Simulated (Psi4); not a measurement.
## C$_{3}$H$_{3}$: property calculation

System: C$_{3}$H$_{3}$ (propargyl radical), multiplicity 2, SMILES [CH]=C=C.
Method: CASSCF/cc-pVDZ, ROHF (Psi4 1.11).

The geometry comes from this level: GFN2-xTB.

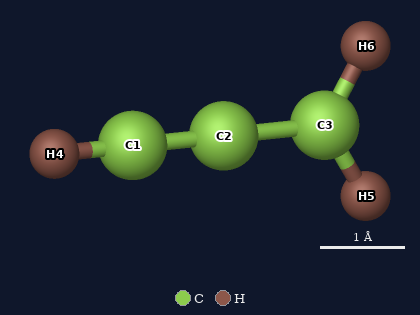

**Figure 1.** The structure (ball-and-stick view, seen at a tilt; atoms are numbered from 1 in the order of the input). Bond lengths as drawn: C–C 1.22 to 1.35 Å and C–H 1.05 to 1.07 Å.

Input (c3h3.py)
```python
import psi4

psi4.set_memory(1600000000)
psi4.set_num_threads(1)
psi4.core.set_output_file('c3h3.out', False)

geom = psi4.geometry("""
0 2
C     -2.44277337    -0.69797034    -1.24321302
C     -0.45345868    -0.12884153    -0.23011195
C      1.75272098     0.50395216     0.89212081
H     -4.15180388    -1.19402345    -2.11469802
H      3.49858226     0.43818969    -0.14397823
H      1.79673270     1.07867457     2.83988042
units au
symmetry c1
""")

psi4.set_options({
    'basis': 'cc-pVDZ',
    'reference': 'rohf',
    'puream': True,
    'scf_type': 'df',
    'restricted_docc': [7],
    'active': [7],
    'mcscf_type': 'df',
    'mcscf_maxiter': 80,
    'mcscf_r_convergence': 0.0001,
    'mcscf_e_convergence': 1e-06,
    'nat_orbs': True,
    'maxiter': 150,
})

e, wfn = psi4.energy("casscf", molecule=geom, return_wfn=True)
psi4.oeprop(wfn, "DIPOLE", "QUADRUPOLE", "MULLIKEN_CHARGES", "LOWDIN_CHARGES")
print(f'casscf energy: {e:.10f} Eh')
```

Run on 1 thread of Intel Xeon (Granite Rapids), 12 GiB of memory available, shared host.

Launch command:
```bash
python c3h3.py
```

The program's output
```
=> Loading Basis Set <=

    Name: CC-PVDZ
    Role: ORBITAL
    Keyword: BASIS

         ---------------------------------------------------------
                                   SCF
                             ROHF Reference
                        1 Threads,   1525 MiB Core
         ---------------------------------------------------------

  ==> Geometry <==

    Molecular point group: c1
    Full point group: C1

    Geometry (in Bohr), charge = 0, multiplicity = 2:

       Center              X                  Y                   Z               Mass
    ------------   -----------------  -----------------  -----------------  -----------------
         C           -2.120667926602    -0.607026377130    -1.079498799449    12.000000000000
         C           -0.131353236602    -0.037897567130    -0.066397729449    12.000000000000
         C            2.074826423398     0.594896122870     1.055835030551    12.000000000000
         H           -3.829698436602    -1.103079487130    -1.950983799449     1.007825032230
         H            3.820687703398     0.529133652870     0.019735990551     1.007825032230
         H            2.118838143398     1.169618532870     3.003594640551     1.007825032230

  Running in c1 symmetry.

  Rotational constants: A =      9.78414  B =      0.32433  C =      0.31392 [cm^-1]
  Rotational constants: A = 293321.26952  B =   9723.10534  C =   9411.14558 [MHz]
  Nuclear repulsion =   53.830552574561374

  Charge       = 0
  Multiplicity = 2
  Electrons    = 21
  Nalpha       = 11
  Nbeta        = 10

  ==> Algorithm <==

  SCF Algorithm Type is DF.
  DIIS enabled.
  MOM disabled.
  Fractional occupation disabled.
  Guess Type is SAD.
  Energy threshold   = 1.00e-08
  Density threshold  = 1.00e-08
  Integral threshold = 1.00e-12

  ==> Primary Basis <==

  Basis Set: CC-PVDZ
    Blend: CC-PVDZ
    Number of shells: 27
    Number of basis functions: 57
    Number of Cartesian functions: 60
    Spherical Harmonics?: true
    Max angular momentum: 2

   => Loading Basis Set <=

    Name: (CC-PVDZ AUX)
    Role: JKFIT
    Keyword: DF_BASIS_SCF

  ==> Integral Setup <==

  DFHelper Memory: AOs need 0.008 GiB; user supplied 1.118 GiB.
  SCF_SUBTYPE=INCORE selected. In-core MEM_DF algorithm will be used.
  Using in-core AOs.

  ==> MemDFJK: Density-Fitted J/K Matrices <==

    J tasked:                   Yes
    K tasked:                   Yes
    wK tasked:                   No
    Memory [MiB]:              1144
    Algorithm:                 Core
    Schwarz Cutoff:           1E-12
    Mask sparsity (%):       0.0000
    Fitting Condition:        1E-10

   => Auxiliary Basis Set <=

  Basis Set: (CC-PVDZ AUX)
    Blend: CC-PVDZ-JKFIT
    Number of shells: 99
    Number of basis functions: 279
    Number of Cartesian functions: 318
    Spherical Harmonics?: true
    Max angular momentum: 3

  Minimum eigenvalue in the overlap matrix is 3.1767936971E-04.
  Reciprocal condition number of the overlap matrix is 7.1154684317E-05.
    Using symmetric orthogonalization.

  ==> Pre-Iterations <==

  SCF Guess: Superposition of Atomic Densities via on-the-fly atomic UHF (no occupation information).

   -------------------------
    Irrep   Nso     Nmo
   -------------------------
     A         57      57
   -------------------------
    Total      57      57
   -------------------------

  ==> Iterations <==

                           Total Energy        Delta E     RMS |[F,P]|

   @DF-ROHF iter SAD:  -114.31448408890751   -1.14314e+02   0.00000e+00
   @DF-ROHF iter   1:  -115.19404982091589   -8.79566e-01   3.11777e-03 DIIS
   @DF-ROHF iter   2:  -115.23420636175268   -4.01565e-02   1.17380e-03 DIIS
   @DF-ROHF iter   3:  -115.23981135349513   -5.60499e-03   3.74965e-04 DIIS
   @DF-ROHF iter   4:  -115.24110614816686   -1.29479e-03   2.29863e-04 DIIS
   @DF-ROHF iter   5:  -115.24169507843158   -5.88930e-04   1.53925e-04 DIIS
   @DF-ROHF iter   6:  -115.24220936214650   -5.14284e-04   1.12345e-04 DIIS
   @DF-ROHF iter   7:  -115.24240672585958   -1.97364e-04   2.65558e-05 DIIS
   @DF-ROHF iter   8:  -115.24241035435887   -3.62850e-06   1.20063e-05 DIIS
   @DF-ROHF iter   9:  -115.24241382834848   -3.47399e-06   5.35622e-06 DIIS
   @DF-ROHF iter  10:  -115.24241445307521   -6.24727e-07   1.69213e-06 DIIS
   @DF-ROHF iter  11:  -115.24241453110440   -7.80292e-08   1.99238e-07 DIIS
   @DF-ROHF iter  12:  -115.24241453160005   -4.95646e-10   3.25251e-08 DIIS
   @DF-ROHF iter  13:  -115.24241453160860   -8.55493e-12   4.19174e-09 DIIS
  Energy and wave function converged.

  ==> Post-Iterations <==

    Orbital Energies [Eh]
    ---------------------

    Doubly Occupied:

       1A    -11.258127     2A    -11.246655     3A    -11.240192
       4A     -1.065559     5A     -0.941626     6A     -0.727903
       7A     -0.651065     8A     -0.618855     9A     -0.435196
      10A     -0.386681

    Singly Occupied:

      11A     -0.124897

    Virtual:

      12A      0.191183    13A      0.201263    14A      0.211545
      15A      0.269492    16A      0.278471    17A      0.422495
      18A      0.508648    19A      0.584436    20A      0.664059
      21A      0.669009    22A      0.707903    23A      0.727502
      24A      0.833813    25A      0.845963    26A      0.849938
      27A      0.880487    28A      0.957125    29A      0.974364
      30A      1.125186    31A      1.138827    32A      1.219432
      33A      1.233433    34A      1.294657    35A      1.299121
      36A      1.413542    37A      1.467951    38A      1.532589
      39A      1.617857    40A      1.632990    41A      1.662795
      42A      1.727090    43A      1.800356    44A      1.839151
      45A      1.903772    46A      2.070094    47A      2.139203
      48A      2.199405    49A      2.248376    50A      2.365044
      51A      2.565478    52A      2.670501    53A      2.740806
      54A      2.912737    55A      3.062273    56A      3.226685
      57A      3.598244

    Final Occupation by Irrep:
              A
    DOCC [    10 ]
    SOCC [     1 ]
    NA   [    11 ]
    NB   [    10 ]

  @DF-ROHF Final Energy:  -115.24241453160860

   => Energetics <=

    Nuclear Repulsion Energy =             53.8305525745613735
    One-Electron Energy =                -260.6574315598301723
    Two-Electron Energy =                  91.5844644536601891
    Total Energy =                       -115.2424145316086026

Computation Completed

Properties will be evaluated at   0.000000,   0.000000,   0.000000 [a0]

Properties computed using the SCF density matrix

 Multipole Moments:

 ------------------------------------------------------------------------------------
     Multipole            Electronic (a.u.)      Nuclear  (a.u.)        Total (a.u.)
 ------------------------------------------------------------------------------------

 L = 1.  Multiply by 2.5417464519 to convert [e a0] to [Debye]
 Dipole X            :         -0.9331811            1.0466590            0.1134779
 Dipole Y            :         -0.2649846            0.2955058            0.0305211
 Dipole Z            :         -0.4745491            0.5319778            0.0574287
 Magnitude           :                                                    0.1307931

 ------------------------------------------------------------------------------------

	total time  =          0 seconds =       0.00 minutes
  Constructing Basis Sets for MCSCF...

   => Loading Basis Set <=

    Name: (CC-PVDZ AUX)
    Role: JKFIT
    Keyword: DF_BASIS_SCF

         ---------------------------------------------------------
                Multi-Configurational Self-Consistent Field
                            (a 'D E T C I' module)

         ---------------------------------------------------------

Warning: iopen=0,opentype!=closed. Making iopen=1

   ==> Parameters <==

    EX LEVEL       =        7      H0 BLOCKSIZE  =     1000
    VAL EX LEVEL   =        0      H0 GUESS SIZE =     1000
    H0COUPLINGSIZE =        0      H0 COUPLING   =       NO
    MAXITER        =       12      NUM PRINT     =       20
    NUM ROOTS      =        1      ICORE         =        1
    PRINT LVL      =        1      FCI           =      YES
    R CONV         = 1.00e-07      MIXED         =      YES
    E CONV         = 1.00e-06      MIXED4        =      YES
    R4S            =       NO      REPL OTF      =       NO
    DIAG METHOD    =      SEM      FOLLOW ROOT   =        0
    PRECONDITIONER = DAVIDSON      UPDATE        = DAVIDSON
    S              =   0.5000      Ms0           =       NO
    GUESS VECTOR   =  H0BLOCK      OPENTYPE      = HIGHSPIN
    COLLAPSE SIZE  =        1      HD AVG        = EVANGELISTI
    MAX NUM VECS   =       13      REF SYM       =     AUTO
    IOPEN        =      YES

    EX ALLOW       =  1  1  1  1  1  1  1
    STATE AVERAGE  =  0(1.00)

   ==> CI Orbital and Space information <==

   ------------------------------------
               Space    Total     A
   ------------------------------------
                 Nso       57    57
                 Nmo       57    57
               Ndocc       10    10
               Nsocc        1     1
   ------------------------------------
               MCSCF Spaces
   ------------------------------------
         Frozen DOCC        0     0
     Restricted DOCC        7     7
              Active        7     7
     Restricted UOCC       43    43
         Frozen UOCC        0     0
   ------------------------------------

   ==> Setting up CI strings <==

    There are 35 alpha and 35 beta strings
    The CI space requires 1225 (1.22E+03) determinants and 1 blocks

   ==> Setting up DF-MCSCF integrals <==

  DFHelper Memory: AOs need 0.008 GiB; user supplied 1.192 GiB.
  SCF_SUBTYPE=INCORE selected. In-core MEM_DF algorithm will be used.
  Using in-core AOs.

  ==> MemDFJK: Density-Fitted J/K Matrices <==

    J tasked:                   Yes
    K tasked:                   Yes
    wK tasked:                   No
    Memory [MiB]:              1220
    Algorithm:                 Core
    Schwarz Cutoff:           1E-12
    Mask sparsity (%):       0.0000
    Fitting Condition:        1E-10

   => Auxiliary Basis Set <=

  Basis Set: (CC-PVDZ AUX)
    Blend: CC-PVDZ-JKFIT
    Number of shells: 99
    Number of basis functions: 279
    Number of Cartesian functions: 318
    Spherical Harmonics?: true
    Max angular momentum: 3

  DFHelper Memory: AOs need 0.008 GiB; user supplied 1.192 GiB.
  SCF_SUBTYPE=INCORE selected. In-core MEM_DF algorithm will be used.
  Using in-core AOs.

   ==> Starting DF-MCSCF iterations <==

           Iter         Total Energy       Delta E   Orb RMS    CI RMS  NCI NORB
   @DF-MCSCF  1:   -115.254543541489   -1.2129e-02  2.01e-03  3.04e-07    6    1  Initial CI
      Warning! Maxstep = 0.57, scaling to 0.50
   @DF-MCSCF  2:   -115.272809061007   -1.8266e-02  2.32e-03  1.55e-06   12    1  TS
      Warning! Maxstep = 0.96, scaling to 0.50
   @DF-MCSCF  3:   -115.300349734229   -2.7541e-02  3.17e-03  0.00e+00   12    1  TS
      Warning! Maxstep = 0.57, scaling to 0.50
   @DF-MCSCF  4:   -115.317188353989   -1.6839e-02  2.36e-03  1.46e-06   12    1  TS, DIIS
   @DF-MCSCF  5:   -115.319432071826   -2.2437e-03  1.20e-03  1.98e-06   10    1  TS, DIIS
   @DF-MCSCF  6:   -115.320624336772   -1.1923e-03  7.17e-04  7.34e-07   11    1  TS, DIIS
   @DF-MCSCF  7:   -115.322012326331   -1.3880e-03  6.23e-04  3.20e-07   11    1  TS, DIIS
   @DF-MCSCF  8:   -115.322333707259   -3.2138e-04  6.52e-04  4.17e-07    9    1  TS, DIIS
   @DF-MCSCF  9:   -115.321131813479    1.2019e-03  5.25e-04  6.03e-07   10    1  TS, DIIS
   @DF-MCSCF 10:   -115.320514679873    6.1713e-04  3.86e-04  2.65e-07   11    1  TS, DIIS
   @DF-MCSCF 11:   -115.320462735581    5.1944e-05  2.43e-04  3.61e-07   11    1  TS, DIIS
   @DF-MCSCF 12:   -115.320521133988   -5.8398e-05  1.80e-04  2.15e-07   10    1  TS, DIIS
   @DF-MCSCF 13:   -115.320561007460   -3.9873e-05  1.33e-04  7.40e-08   11    1  TS, DIIS
   @DF-MCSCF 14:   -115.320663852314   -1.0284e-04  8.41e-05  8.96e-08   11    1  TS, DIIS
   @DF-MCSCF 15:   -115.320698828737   -3.4976e-05  6.78e-05  3.64e-08   11    1  TS, DIIS
   @DF-MCSCF 16:   -115.320714668761   -1.5840e-05  6.03e-05  3.62e-08   10    1  TS, DIIS
   @DF-MCSCF 17:   -115.320730608499   -1.5940e-05  4.81e-05  3.75e-08   10    1  TS, DIIS
   @DF-MCSCF 18:   -115.320750550865   -1.9942e-05  3.73e-05  1.56e-08   11    1  TS, DIIS
   @DF-MCSCF 19:   -115.320766648990   -1.6098e-05  2.91e-05  3.62e-08   10    1  TS, DIIS
   @DF-MCSCF 20:   -115.320770793370   -4.1444e-06  2.32e-05  2.56e-08   10    1  TS, DIIS
   @DF-MCSCF 21:   -115.320774408922   -3.6156e-06  2.07e-05  1.54e-08   10    1  TS, DIIS
   @DF-MCSCF 22:   -115.320777652454   -3.2435e-06  1.53e-05  9.53e-09   11    1  TS, DIIS
   @DF-MCSCF 23:   -115.320782014983   -4.3625e-06  1.08e-05  9.63e-09   11    1  TS, DIIS
   @DF-MCSCF 24:   -115.320783407970   -1.3930e-06  9.46e-06  5.45e-09   11    1  TS, DIIS
   @DF-MCSCF 25:   -115.320783898688   -4.9072e-07  6.50e-06  5.11e-09   11    1  TS, DIIS

          @DF-MCSCF has converged!

   @DF-MCSCF Final Energy: -115.320783898688290

   Computing CI Natural Orbitals

   ==> Starting CI iterations <==

    H0 Block Eigenvalue = -115.32041369

    Simultaneous Expansion Method (Block Davidson Method)
    Using 1 initial trial vectors

     Iter   Root       Total Energy       Delta E      C RMS

   @CI  0:     0   -115.320413686277   -1.0263E+01   3.2785E-02
   @CI  1:     0   -115.320772346048   -3.5866E-04   5.4228E-03
   @CI  2:     0   -115.320782743952   -1.0398E-05   1.5047E-03
   @CI  3:     0   -115.320783822959   -1.0790E-06   3.3938E-04
   @CI  4:     0   -115.320783887653   -6.4694E-08   1.0523E-04 c

   ==> Energetics <==

    SCF energy =         -115.242414531608603
    Total MCSCF energy = -115.320783898688290

   ==> MCSCF root 0 information <==

    MCSCF Root 0 energy =  -115.320783887653391

   Active Space Natural occupation numbers:

         A   1.993356         A   1.937593         A   1.934969
         A   1.002091         A   0.063129         A   0.062939
         A   0.005923

   The 20 most important determinants:

    *   1   -0.959830  (    0,    0)  8AX 9AX 10AX 11AA
    *   2   -0.134788  (    3,    5)  8AX 10AX 11AA 12AX
    *   3   -0.123170  (    5,    1)  8AX 9AX 10AA 11AB 13AA
    *   4   -0.097325  (    6,   10)  8AX 9AX 11AA 13AX
    *   5   -0.065735  (    6,    5)  8AX 9AA 10AB 11AA 12AB 13AA
    *   6   -0.065637  (    3,   10)  8AX 9AB 10AA 11AA 12AA 13AB
    *   7   -0.061610  (    6,    0)  8AX 9AX 10AB 11AA 13AA
    *   8   -0.061560  (    0,   10)  8AX 9AX 10AA 11AA 13AB
    *   9   -0.050637  (   18,   22)  9AX 10AX 11AA 14AX
    *  10   -0.050385  (    3,    1)  8AX 9AB 10AA 11AX 12AA
    *  11   -0.042651  (    0,   16)  8AX 9AA 10AA 11AA 12AB 13AB
    *  12   -0.042627  (   12,    0)  8AX 9AB 10AB 11AA 12AA 13AA
    *  13   -0.039463  (    5,    5)  8AX 9AA 10AX 12AB 13AA
    *  14    0.037847  (    0,    7)  8AX 9AA 10AA 11AX 12AB
    *  15   -0.029228  (   10,    0)  8AX 9AB 10AX 12AA 13AA
    *  16   -0.027651  (   12,   16)  8AX 11AA 12AX 13AX
    *  17    0.026472  (   10,    7)  8AX 10AA 11AB 12AX 13AA
    *  18   -0.023565  (    7,    4)  8AX 9AB 10AA 11AA 12AB 13AA
    *  19   -0.023384  (    1,    2)  8AX 9AA 10AX 11AB 12AA
    *  20   -0.022528  (    2,   11)  8AX 9AA 10AB 11AA 12AA 13AB

Properties will be evaluated at   0.000000,   0.000000,   0.000000 [a0]

Properties computed using the CASSCF density matrix

 Multipole Moments:

 ------------------------------------------------------------------------------------
     Multipole            Electronic (a.u.)      Nuclear  (a.u.)        Total (a.u.)
 ------------------------------------------------------------------------------------

 L = 1.  Multiply by 2.5417464519 to convert [e a0] to [Debye]
 Dipole X            :         -1.0030887            1.0466590            0.0435703
 Dipole Y            :         -0.2848410            0.2955058            0.0106648
 Dipole Z            :         -0.5098400            0.5319778            0.0221379
 Magnitude           :                                                    0.0500219

 ------------------------------------------------------------------------------------

Properties will be evaluated at   0.000000,   0.000000,   0.000000 [a0]
OEProp: No title given, name of density matrix used for the following properties is 'T'

 Multipole Moments:

 ------------------------------------------------------------------------------------
     Multipole            Electronic (a.u.)      Nuclear  (a.u.)        Total (a.u.)
 ------------------------------------------------------------------------------------

 L = 1.  Multiply by 2.5417464519 to convert [e a0] to [Debye]
 Dipole X            :         -1.0030887            1.0466590            0.0435703
 Dipole Y            :         -0.2848410            0.2955058            0.0106648
 Dipole Z            :         -0.5098400            0.5319778            0.0221379
 Magnitude           :                                                    0.0500219

 L = 2.  Multiply by 1.3450342976 to convert [e a0^2] to [Debye ang]
 Quadrupole XX       :        -97.3184013           86.6700646          -10.6483367
 Quadrupole XY       :        -22.9034449           23.8838618            0.9804169
 Quadrupole XZ       :        -39.4291463           40.8431423            1.4139960
 Quadrupole YY       :        -21.5993593            7.2076862          -14.3916732
 Quadrupole YZ       :        -12.6371916           13.3910695            0.7538779
 Quadrupole ZZ       :        -39.3785506           26.5353916          -12.8431590
 Traceless XX        :        -44.5529642           46.5323505            1.9793863
 Traceless YY        :         31.1660777          -32.9300280           -1.7639502
 Traceless ZZ        :         13.3868864          -13.6023225           -0.2154361

 ------------------------------------------------------------------------------------
  Mulliken Charges: (a.u.)
   Center  Symbol    Alpha    Beta     Spin     Total
       1     C     3.33680  2.95943  0.37736 -0.29623
       2     C     2.87542  3.01791 -0.14249  0.10666
       3     C     3.37694  2.62415  0.75279 -0.00109
       4     H     0.48520  0.48229  0.00291  0.03251
       5     H     0.46289  0.45806  0.00484  0.07905
       6     H     0.46275  0.45815  0.00460  0.07910

   Total alpha = 11.00000, Total beta = 10.00000, Total charge = -0.00000

  Lowdin Charges: (a.u.)
   Center  Symbol    Alpha    Beta     Spin     Total
       1     C     3.17742  2.84276  0.33465 -0.02018
       2     C     3.00197  3.05281 -0.05084 -0.05478
       3     C     3.33651  2.66717  0.66934 -0.00368
       4     H     0.49631  0.48653  0.00979  0.01716
       5     H     0.49394  0.47534  0.01860  0.03072
       6     H     0.49385  0.47538  0.01847  0.03077

  Total alpha = 11.00000, Total beta = 10.00000, Total charge = -0.00000
```

Standard output
```
casscf energy: -115.3207838877 Eh
```

Results in brief

```json
{"quantity": "outcome", "value": "converged"}
{"quantity": "total energy", "value": "−115.320784 hartree"}
{"quantity": "SCF energy", "value": "−115.242415 hartree"}
{"quantity": "CASSCF energy", "value": "−115.320784 hartree"}
{"quantity": "correlation energy", "value": "−0.078369 hartree"}
{"quantity": "basis functions", "value": "57"}
{"quantity": "wall time", "value": "9 s"}
{"quantity": "peak memory", "value": "0.2 GiB"}
```

Notes

Also noted for this run: active space taken by orbital order; may be a local solution.
